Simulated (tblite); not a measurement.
Geometry relaxation of C2H10OSi4 (part 1 of 3)

System: C2H10OSi4.
Method: GFN2-xTB geometry optimisation, gas phase (tblite 0.8.0).

It belongs to a series of runs on one base structure; here: constitutional isomer.

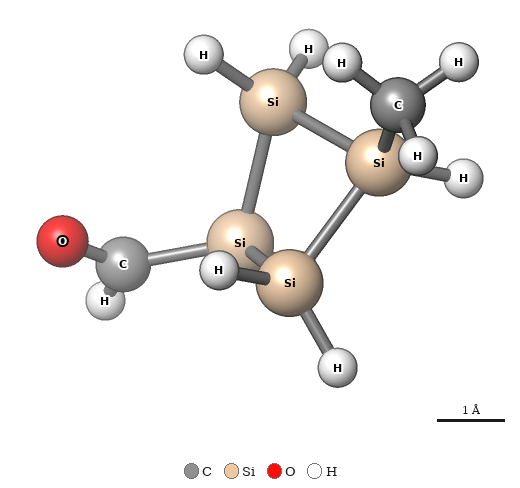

The structure as given in the input (ball-and-stick view, seen at a tilt).

Input file:
```
{"job": {"kind": "relax", "xc": "GFN2-xTB", "basis": "xTB"}, "charge": 0, "multiplicity": 1}
C     -2.860100     0.396100    -0.310300
Si    -1.365100    -0.381700     0.407800
Si     0.163300    -1.092900    -1.077100
Si     1.707700    -0.484700     0.415900
C      3.245600     0.181300    -0.264500
O      3.297100     1.076200    -1.089400
Si     0.224500     1.049000     1.114000
H     -3.648900     0.392200     0.489600
H     -2.716700     1.427500    -0.659500
H     -3.265100    -0.282800    -1.105800
H     -1.692100    -1.387600     1.455600
H      0.094000    -2.522000    -1.356200
H      0.190700    -0.202400    -2.260100
H      1.935200    -1.469400     1.477600
H      4.190500    -0.243500     0.073900
H      0.244400     2.313600     0.408300
H      0.248100     1.242900     2.569100
```

The first line tells a small driver script what to run in tblite; the rest is the geometry in Å.

Hardware: 1 CPU thread, shared host.

Command:
```bash
OMP_NUM_THREADS=1 python <driver script> task.json out
```

Log:
```
step      E/eV     max force
  0    -549.88936    2.396
  1    -550.14365    1.197
  2    -550.24367    1.253
  3    -550.32615    0.859
  4    -550.44003    1.063
  5    -550.51242    0.838
  6    -550.55987    0.472
  7    -550.61083    0.550
  8    -550.65505    0.520
  9    -550.68995    0.599
 10    -550.71229    0.447
 11    -550.72582    0.258
 12    -550.73467    0.191
 13    -550.74054    0.192
 14    -550.74513    0.209
 15    -550.75018    0.199
 16    -550.75622    0.232
 17    -550.76301    0.286
 18    -550.76927    0.245
 19    -550.77378    0.146
 20    -550.77714    0.150
 21    -550.78069    0.221
 22    -550.78473    0.276
 23    -550.78837    0.213
 24    -550.79058    0.097
 25    -550.79181    0.089
 26    -550.79309    0.120
 27    -550.79502    0.164
 28    -550.79752    0.141
 29    -550.79990    0.117
 30    -550.80181    0.105
 31    -550.80392    0.158
 32    -550.80702    0.217
 33    -550.81077    0.190
 34    -550.81378    0.125
 35    -550.81553    0.078
 36    -550.81685    0.133
 37    -550.81906    0.212
 38    -550.82351    0.283
 39    -550.83120    0.296
 40    -550.83932    0.218
 41    -550.84507    0.212
 42    -550.84971    0.161
 43    -550.85350    0.207
 44    -550.85730    0.178
 45    -550.86118    0.110
 46    -550.86282    0.079
 47    -550.86387    0.091
 48    -550.86536    0.107
 49    -550.86706    0.105
 50    -550.86875    0.102
 51    -550.87020    0.109
 52    -550.87156    0.101
 53    -550.87295    0.096
 54    -550.87481    0.138
 55    -550.87754    0.141
 56    -550.88211    0.226
 57    -550.88896    0.241
 58    -550.89879    0.254
 59    -550.90426    0.165
 60    -550.90855    0.241
 61    -550.90903    0.301
 62    -550.91567    0.250
 63    -550.92153    0.329
 64    -550.93223    0.241
 65    -550.94000    0.305
 66    -550.94416    0.158
 67    -550.94758    0.113
 68    -550.95332    0.135
 69    -550.95496    0.117
 70    -550.95863    0.192
 71    -550.96178    0.226
 72    -550.96694    0.216
 73    -550.97121    0.149
 74    -550.97219    0.328
 75    -550.97545    0.091
 76    -550.97636    0.079
 77    -550.97814    0.061
 78    -550.97896    0.101
 79    -550.98003    0.087
 80    -550.98097    0.095
 81    -550.98196    0.107
 82    -550.98296    0.153
 83    -550.98399    0.174
 84    -550.98496    0.133
 85    -550.98590    0.077
 86    -550.98694    0.088
 87    -550.98817    0.101
 88    -550.98964    0.186
 89    -550.98930    0.218
 90    -550.99165    0.080
 91    -550.99239    0.062
 92    -550.99363    0.138
 93    -550.99426    0.118
 94    -550.99531    0.091
 95    -550.99624    0.064
 96    -550.99701    0.065
 97    -550.99793    0.102
 98    -550.99873    0.087
 99    -550.99938    0.084
100    -550.99988    0.065
101    -551.00037    0.096
102    -551.00065    0.096
103    -551.00133    0.086
104    -551.00199    0.107
105    -551.00314    0.169
106    -551.00416    0.107
107    -551.00537    0.085
108    -551.00669    0.091
109    -551.00845    0.136
110    -551.00997    0.151
111    -551.01121    0.109
112    -551.01227    0.072
113    -551.01284    0.082
114    -551.01346    0.049
115    -551.01387    0.040
116    -551.01423    0.041
117    -551.01446    0.036
118    -551.01479    0.035
119    -551.01504    0.053
120    -551.01538    0.068
121    -551.01582    0.098
122    -551.01628    0.080
123    -551.01656    0.055
124    -551.01669    0.026
125    -551.01679    0.023
126    -551.01687    0.023
127    -551.01695    0.024
128    -551.01702    0.019
129    -551.01710    0.022
130    -551.01723    0.034
131    -551.01741    0.047
132    -551.01759    0.043
133    -551.01771    0.021
134    -551.01777    0.017
135    -551.01781    0.014
136    -551.01785    0.015
137    -551.01792    0.022
138    -551.01802    0.041
139    -551.01817    0.055
140    -551.01836    0.054
141    -551.01854    0.042
142    -551.01867    0.034
143    -551.01877    0.035
144    -551.01885    0.025
145    -551.01890    0.014
146    -551.01892    0.009
```

Trajectory as extended XYZ (Å, eV, eV/Å), 28 of the 147 frames kept, from step=0 to step=146:
```
17
Properties=species:S:1:pos:R:3:forces:R:3 step=0 energy=-549.88936
C    -2.8601    0.3961   -0.3103   -2.3840  -0.2110  -0.1190
Si   -1.3651   -0.3817    0.4078   -0.5170  -0.7120   1.0070
Si    0.1633   -1.0929   -1.0771   -0.2800  -1.1160  -1.9450
Si    1.7077   -0.4847    0.4159    0.5110  -0.7610   1.0420
C     3.2456    0.1813   -0.2645    1.4670   0.8620  -0.8810
O     3.2971    1.0762   -1.0894   -0.2550  -0.1210   0.1060
Si    0.2245    1.0490    1.1140   -0.1010   1.4490   1.6150
H    -3.6489    0.3922    0.4896    0.5120   0.3220  -0.8230
H    -2.7167    1.4275   -0.6595   -0.1870  -0.6230  -0.0270
H    -3.2651   -0.2828   -1.1058    0.2400   1.0000   0.4360
H    -1.6921   -1.3876    1.4556   -0.0870   0.1620  -0.2450
H     0.0940   -2.5220   -1.3562    0.0860  -0.1110  -0.4340
H     0.1907   -0.2024   -2.2601    0.0350  -0.4350   0.0580
H     1.9352   -1.4694    1.4776    0.2770  -0.0750  -0.0400
H     4.1905   -0.2435    0.0739    0.5720  -0.2610   0.2330
H     0.2444    2.3136    0.4083    0.0600   0.3020   0.0460
H     0.2481    1.2429    2.5691    0.0520   0.3290  -0.0300
17
Properties=species:S:1:pos:R:3:forces:R:3 step=5 energy=-550.51242
C    -2.9545    0.3711   -0.2906   -0.2680  -0.0090  -0.0400
Si   -1.3964   -0.3865    0.4396    0.1450  -0.0420  -0.0010
Si    0.1386   -1.1721   -1.1545    0.1260  -0.0610   0.4770
Si    1.7410   -0.4944    0.4489    0.0780   0.0310  -0.0270
C     3.3411    0.2045   -0.2878   -0.1270  -0.5920   0.5790
O     3.3012    1.0898   -1.1077    0.3090   0.0710  -0.1040
Si    0.2130    1.1261    1.2201    0.1120  -0.2610   0.0370
H    -3.7274    0.4506    0.4667   -0.1780   0.0060  -0.1860
H    -2.7522    1.3606   -0.6725    0.0270   0.2460   0.0090
H    -3.3087   -0.2079   -1.1365   -0.2560  -0.0950   0.1050
H    -1.7320   -1.4056    1.4593   -0.1130   0.0820  -0.1180
H     0.1066   -2.6077   -1.4659    0.0350   0.1530  -0.3140
H     0.1979   -0.2608   -2.3084   -0.0010  -0.3790  -0.0730
H     2.0047   -1.5162    1.5029    0.1920   0.2180  -0.2940
H     4.3061   -0.2476    0.0737   -0.1020   0.3960  -0.3610
H     0.2552    2.3735    0.4311    0.0130  -0.0860   0.3700
H     0.2588    1.3346    2.6706    0.0080   0.3210  -0.0580
17
Properties=species:S:1:pos:R:3:forces:R:3 step=11 energy=-550.72582
C    -3.0213    0.3808   -0.2983    0.0380  -0.0010   0.0180
Si   -1.4337   -0.3723    0.4342    0.0520   0.0560  -0.0780
Si    0.1625   -1.2262   -1.1019   -0.0960   0.0660   0.1630
Si    1.7683   -0.4853    0.4569    0.1020   0.0780  -0.0920
C     3.3832    0.1826   -0.2647    0.0510   0.0770  -0.0780
O     3.3526    1.0645   -1.0950   -0.0710   0.1710  -0.1560
Si    0.2328    1.0954    1.2892   -0.1310  -0.1570  -0.0900
H    -3.8271    0.4820    0.4189    0.0010   0.0290   0.1300
H    -2.7814    1.3711   -0.6703   -0.1070   0.0640  -0.0990
H    -3.4083   -0.2047   -1.1255    0.0280  -0.0250  -0.0640
H    -1.7969   -1.3964    1.4321   -0.1280  -0.0040  -0.0040
H     0.1270   -2.6012   -1.6076    0.0310  -0.0790   0.0400
H     0.2017   -0.4281   -2.3288    0.0270   0.0140  -0.0880
H     2.1175   -1.5001    1.4523    0.1850  -0.1230   0.1010
H     4.3804   -0.2011    0.0293   -0.0270  -0.1840   0.1790
H     0.2672    2.3730    0.5655    0.0270   0.0040   0.0600
H     0.2685    1.4781    2.7027    0.0160   0.0150   0.0590
17
Properties=species:S:1:pos:R:3:forces:R:3 step=16 energy=-550.75622
C    -3.0328    0.3927   -0.3030    0.0270   0.0280  -0.0200
Si   -1.4432   -0.3660    0.4232   -0.1030   0.0210  -0.0060
Si    0.1545   -1.2270   -1.0805    0.1120  -0.0370  -0.2000
Si    1.7980   -0.4851    0.4551   -0.2100  -0.0480   0.0650
C     3.3911    0.2012   -0.2826   -0.0610   0.0870  -0.0770
O     3.3672    1.0841   -1.1152    0.1180  -0.0940   0.0810
Si    0.2155    1.0662    1.2948    0.1250   0.0910   0.0930
H    -3.8245    0.4893    0.4359    0.0370   0.0000  -0.0330
H    -2.8199    1.3852   -0.6943   -0.0590  -0.0370  -0.0090
H    -3.4133   -0.2082   -1.1260   -0.0360   0.0270   0.0500
H    -1.8438   -1.3856    1.4163   -0.0880   0.0180  -0.0310
H     0.1382   -2.6045   -1.6015    0.0010  -0.0050   0.1250
H     0.2083   -0.4575   -2.3390    0.0020  -0.0280   0.0950
H     2.1866   -1.5077    1.4483    0.1190   0.0440  -0.0610
H     4.3644   -0.2196    0.0497    0.0340   0.0650  -0.0590
H     0.2751    2.3637    0.6051   -0.0010  -0.0320  -0.0210
H     0.2717    1.4909    2.7028   -0.0180  -0.1020   0.0080
17
Properties=species:S:1:pos:R:3:forces:R:3 step=22 energy=-550.78473
C    -3.0452    0.4116   -0.3156   -0.0690  -0.0060  -0.0090
Si   -1.4566   -0.3497    0.4055    0.0150  -0.0230   0.0260
Si    0.1688   -1.2374   -1.0837   -0.0850  -0.0200   0.0630
Si    1.7878   -0.4882    0.4577    0.2750   0.0090  -0.0210
C     3.3833    0.2183   -0.2965    0.0450  -0.0640   0.0590
O     3.4080    1.0960   -1.1300   -0.0720  -0.0140   0.0210
Si    0.2270    1.0523    1.3220   -0.0760   0.0100   0.0270
H    -3.8170    0.5008    0.4435   -0.0180   0.0340   0.0060
H    -2.8750    1.4013   -0.7278    0.0490  -0.0030  -0.0120
H    -3.4453   -0.2090   -1.1127   -0.0250   0.0030  -0.0120
H    -1.9339   -1.3634    1.3803    0.0220   0.0590  -0.0760
H     0.1518   -2.6330   -1.5433    0.0030  -0.0140   0.0540
H     0.2217   -0.4833   -2.3421    0.0250  -0.0130  -0.0310
H     2.3111   -1.4933    1.4134   -0.0390   0.0730  -0.0750
H     4.3508   -0.2174    0.0527   -0.0670   0.0500  -0.0380
H     0.2873    2.3485    0.6315    0.0220   0.0000   0.0010
H     0.2682    1.4578    2.7342   -0.0050  -0.0810   0.0170
17
Properties=species:S:1:pos:R:3:forces:R:3 step=27 energy=-550.79502
C    -3.0607    0.4194   -0.3226    0.0230   0.0060   0.0030
Si   -1.4647   -0.3372    0.3953    0.0180   0.0380  -0.0450
Si    0.1643   -1.2422   -1.0714    0.0390   0.0150   0.0520
Si    1.8112   -0.4818    0.4526   -0.1630   0.0180  -0.0090
C     3.3914    0.2242   -0.3007   -0.0060   0.0310  -0.0190
O     3.4063    1.1014   -1.1343   -0.0050   0.0810  -0.0720
Si    0.2233    1.0420    1.3355    0.0270  -0.0450  -0.0480
H    -3.8220    0.5190    0.4461   -0.0190   0.0420  -0.0130
H    -2.8855    1.4035   -0.7455    0.0140   0.0130  -0.0240
H    -3.4710   -0.2076   -1.1095   -0.0200   0.0060  -0.0060
H    -1.9704   -1.3439    1.3479    0.0090  -0.0610   0.0480
H     0.1577   -2.6481   -1.4980   -0.0120  -0.0090   0.0380
H     0.2346   -0.5092   -2.3426    0.0080  -0.0360  -0.0190
H     2.3621   -1.4765    1.3860   -0.0140  -0.0660   0.0690
H     4.3535   -0.2071    0.0466    0.1040   0.0070  -0.0110
H     0.2991    2.3398    0.6483    0.0080   0.0080   0.0420
H     0.2638    1.4162    2.7553   -0.0120  -0.0480   0.0120
17
Properties=species:S:1:pos:R:3:forces:R:3 step=32 energy=-550.80702
C    -3.0766    0.4346   -0.3326    0.0310   0.0450  -0.0390
Si   -1.4770   -0.3215    0.3779   -0.0440  -0.0970   0.0710
Si    0.1679   -1.2448   -1.0478    0.0120  -0.0430  -0.1310
Si    1.8155   -0.4740    0.4496    0.2110  -0.0420   0.0260
C     3.4015    0.2482   -0.3171   -0.0210   0.0340  -0.0370
O     3.3926    1.1264   -1.1525   -0.0210  -0.0660   0.0750
Si    0.2227    1.0219    1.3375   -0.0040   0.0470   0.0590
H    -3.8321    0.5696    0.4391    0.0490   0.0160  -0.0560
H    -2.8780    1.4043   -0.7787   -0.0310   0.0370  -0.0200
H    -3.5048   -0.1964   -1.1086    0.0000   0.0060   0.0490
H    -1.9833   -1.3430    1.3246    0.0370   0.0160  -0.0050
H     0.1547   -2.6653   -1.4134   -0.0130  -0.0430   0.0070
H     0.2557   -0.5631   -2.3474   -0.0020  -0.0450  -0.0030
H     2.3797   -1.4767    1.3803   -0.0520   0.0420  -0.0240
H     4.3854   -0.1680    0.0140   -0.1390   0.0530  -0.0360
H     0.3189    2.3369    0.6897   -0.0020   0.0360   0.0630
H     0.2502    1.3231    2.7745   -0.0100   0.0030   0.0000
17
Properties=species:S:1:pos:R:3:forces:R:3 step=38 energy=-550.82351
C    -3.0800    0.4742   -0.3583    0.0210  -0.0040   0.0000
Si   -1.4919   -0.3185    0.3562    0.1690   0.0900  -0.0990
Si    0.1855   -1.2739   -1.0420   -0.0240  -0.0420   0.1660
Si    1.8516   -0.4703    0.4439   -0.2750   0.0220  -0.0610
C     3.3950    0.2905   -0.3496   -0.0350  -0.0200   0.0480
O     3.3561    1.1706   -1.1788   -0.0740   0.1110  -0.1030
Si    0.2254    0.9890    1.3619   -0.0040  -0.0070   0.0070
H    -3.8173    0.6634    0.4179    0.0360  -0.0070   0.0440
H    -2.8880    1.4209   -0.8520    0.1080   0.0370  -0.0230
H    -3.5498   -0.1761   -1.0913    0.0110  -0.0520  -0.0110
H    -2.0129   -1.3356    1.2886   -0.0300  -0.0440   0.0500
H     0.1483   -2.7206   -1.2898    0.0030  -0.0200  -0.0300
H     0.2878   -0.6847   -2.3746    0.0010   0.0040  -0.1350
H     2.4239   -1.4637    1.3637    0.0470  -0.0470   0.0510
H     4.3864   -0.0991   -0.0365    0.0590  -0.0430   0.0350
H     0.3464    2.3465    0.8149   -0.0180   0.0200   0.0390
H     0.2263    1.1996    2.8148    0.0040   0.0030   0.0230
17
Properties=species:S:1:pos:R:3:forces:R:3 step=43 energy=-550.85350
C    -3.0331    0.5335   -0.4003    0.0820  -0.0170  -0.0140
Si   -1.4574   -0.2972    0.2985   -0.1520  -0.0080   0.0960
Si    0.1997   -1.3460   -1.0404   -0.0860   0.0860  -0.0900
Si    1.8223   -0.4639    0.4133    0.1660  -0.0420   0.1170
C     3.3276    0.3594   -0.3972   -0.0420   0.0150  -0.0040
O     3.2139    1.2482   -1.2131    0.0420  -0.0200   0.0070
Si    0.2253    0.9568    1.4040   -0.0540  -0.0490   0.0120
H    -3.7132    0.8156    0.4000    0.0250  -0.0250  -0.0090
H    -2.8227    1.4312   -0.9744    0.0950  -0.0190   0.0000
H    -3.5629   -0.1520   -1.0563   -0.0390  -0.0010   0.0030
H    -2.0154   -1.3102    1.2370    0.0260   0.0770  -0.0790
H     0.1298   -2.8090   -1.1082    0.0170  -0.0480  -0.0600
H     0.3287   -0.9102   -2.4403   -0.0230  -0.0740   0.0690
H     2.4474   -1.4240    1.3419    0.0330  -0.0240  -0.0090
H     4.3486    0.0112   -0.1114   -0.0950   0.0550  -0.0440
H     0.3680    2.3701    1.0670   -0.0070   0.1360  -0.0720
H     0.1864    0.9986    2.8690    0.0120  -0.0420   0.0760
17
Properties=species:S:1:pos:R:3:forces:R:3 step=49 energy=-550.86706
C    -3.0077    0.5561   -0.4247   -0.0050   0.0050  -0.0070
Si   -1.4558   -0.2824    0.2888    0.0520  -0.0120   0.0040
Si    0.1910   -1.3669   -1.0330    0.0260  -0.0570   0.0510
Si    1.8246   -0.4662    0.4249    0.0340  -0.0090  -0.0250
C     3.2873    0.3964   -0.4201   -0.0070  -0.0010   0.0280
O     3.1531    1.2836   -1.2338   -0.0410   0.0050  -0.0140
Si    0.2231    0.9461    1.4323   -0.0110   0.0330   0.0640
H    -3.6592    0.8829    0.3803   -0.0300   0.0550   0.0130
H    -2.7697    1.4242   -1.0293    0.0330   0.0290  -0.0450
H    -3.5799   -0.1320   -1.0404    0.0070  -0.0040  -0.0390
H    -2.0338   -1.2886    1.2015   -0.0450  -0.0650   0.0690
H     0.1296   -2.8394   -1.0554   -0.0020   0.0510   0.0110
H     0.3366   -1.0410   -2.4550   -0.0180   0.0460  -0.0070
H     2.4964   -1.4184    1.3270    0.0330  -0.0180   0.0030
H     4.3157    0.0677   -0.1494   -0.0100   0.0150  -0.0200
H     0.3683    2.3856    1.1707   -0.0230  -0.0550  -0.0330
H     0.1735    0.9043    2.9048    0.0070  -0.0180  -0.0530
17
Properties=species:S:1:pos:R:3:forces:R:3 step=54 energy=-550.87481
C    -2.9881    0.5796   -0.4444    0.0410   0.0130  -0.0100
Si   -1.4536   -0.2861    0.2937   -0.0700  -0.0330  -0.0020
Si    0.2044   -1.3812   -1.0093   -0.0490   0.0510   0.0090
Si    1.8379   -0.4672    0.4328   -0.0600  -0.0260   0.0350
C     3.2565    0.4299   -0.4373    0.0130   0.0050  -0.0300
O     3.0843    1.3105   -1.2517   -0.0310   0.0060   0.0060
Si    0.2264    0.9291    1.4544   -0.0410  -0.0830  -0.1030
H    -3.6248    0.9610    0.3525    0.0200   0.0000  -0.0720
H    -2.7203    1.4175   -1.0826    0.0290  -0.0120   0.0230
H    -3.5858   -0.1055   -1.0428    0.0420   0.0180   0.0470
H    -2.0605   -1.2945    1.1975   -0.0030   0.0330  -0.0070
H     0.1253   -2.8448   -0.9814    0.0110  -0.0930   0.0010
H     0.3338   -1.1048   -2.4450   -0.0020   0.0480   0.0230
H     2.5396   -1.4201    1.3137    0.0270   0.0180  -0.0130
H     4.2940    0.1211   -0.1887    0.0580   0.0300  -0.0200
H     0.3598    2.3719    1.2146   -0.0070  -0.0450   0.0380
H     0.1638    0.7957    2.9129    0.0210   0.0700   0.0730
17
Properties=species:S:1:pos:R:3:forces:R:3 step=59 energy=-550.90426
C    -2.8530    0.6800   -0.5230    0.0120  -0.0710   0.0100
Si   -1.4684   -0.3275    0.3137    0.0480   0.0340  -0.0540
Si    0.2071   -1.4681   -0.9393   -0.0880  -0.0620   0.1250
Si    1.8468   -0.4993    0.4681    0.1020   0.0070  -0.0350
C     3.1070    0.5356   -0.4959   -0.0260  -0.0170  -0.0720
O     2.7570    1.3869   -1.2851    0.0380   0.0570  -0.0200
Si    0.1894    0.8157    1.5370    0.1140  -0.0320   0.0840
H    -3.4375    1.2514    0.1949    0.0750  -0.0100  -0.0070
H    -2.4682    1.3715   -1.2667    0.0260  -0.0100   0.0290
H    -3.5350    0.0007   -1.0229   -0.0940   0.0130  -0.1060
H    -2.1843   -1.2766    1.1903   -0.0800  -0.0160   0.0020
H     0.1273   -2.9295   -0.7962    0.0130  -0.0460   0.0120
H     0.2960   -1.3207   -2.3930    0.0270   0.0940  -0.0430
H     2.7588   -1.3820    1.2259   -0.0970  -0.0100   0.0450
H     4.1965    0.3481   -0.3501   -0.0910   0.0550  -0.0160
H     0.2913    2.2783    1.4493    0.0260  -0.0540   0.0040
H     0.1623    0.5475    2.9820   -0.0040   0.0670   0.0420
17
Properties=species:S:1:pos:R:3:forces:R:3 step=65 energy=-550.94000
C    -2.7032    0.7084   -0.5894    0.0330   0.1310  -0.0020
Si   -1.4710   -0.3881    0.3761   -0.1140   0.0690   0.0320
Si    0.1606   -1.5623   -0.8632    0.1510   0.1250   0.0630
Si    1.8559   -0.5506    0.4832    0.0300  -0.0250  -0.1410
C     2.9464    0.6014   -0.5611   -0.0350   0.2600  -0.0830
O     2.4736    1.4437   -1.3008    0.0510  -0.2510   0.1660
Si    0.2094    0.7084    1.6274   -0.0530   0.0310  -0.0920
H    -3.2134    1.4280    0.0556    0.0850  -0.1830  -0.0540
H    -2.1819    1.2893   -1.3534   -0.0920  -0.1450   0.0840
H    -3.4676    0.1065   -1.0800    0.0860   0.0950   0.0020
H    -2.3030   -1.2670    1.2232   -0.0780   0.0010  -0.0310
H     0.1388   -3.0243   -0.7342   -0.0060  -0.0390  -0.0820
H     0.2341   -1.2939   -2.3071    0.0190  -0.0860   0.0650
H     2.8589   -1.3722    1.2009   -0.0950   0.0680  -0.0370
H     4.0564    0.5363   -0.4756   -0.1050  -0.0400  -0.0230
H     0.2103    2.1725    1.5142    0.1050  -0.0200   0.0230
H     0.1886    0.4760    3.0734    0.0180   0.0080   0.1100
```

The GFN2-xTB geometry optimisation behind this (17 atoms in its input) needed 2.7 s of wall time on one thread of Arm Neoverse N1, with a peak memory of 0.18 GiB. The machine was shared with other jobs.
